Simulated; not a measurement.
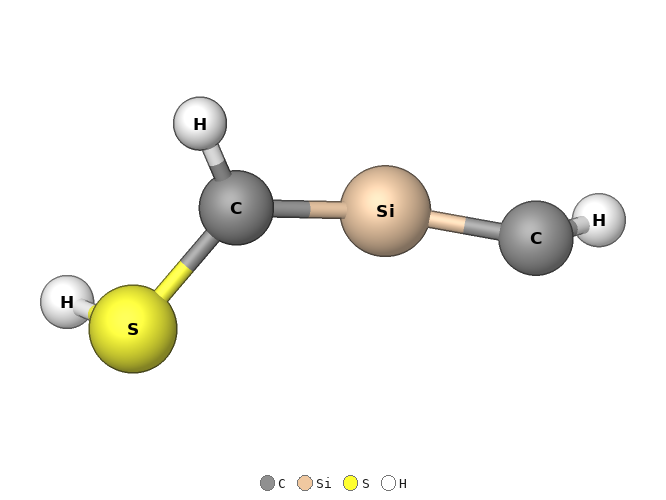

State: charge −1, singlet. The computed structure is the end point of a PBE-D4/def2-SVPD optimisation. No frequency run is at hand to confirm it as a minimum. Level of theory: RKS PBE-D4/def2-SVPD.

Give the dispersion correction at this level.

−19.1 kJ/mol.

The run behind this (7 atoms in its input) needed 41 s of wall time on 2 threads of Arm Neoverse V2. The host was shared with other jobs. The program was a development build.
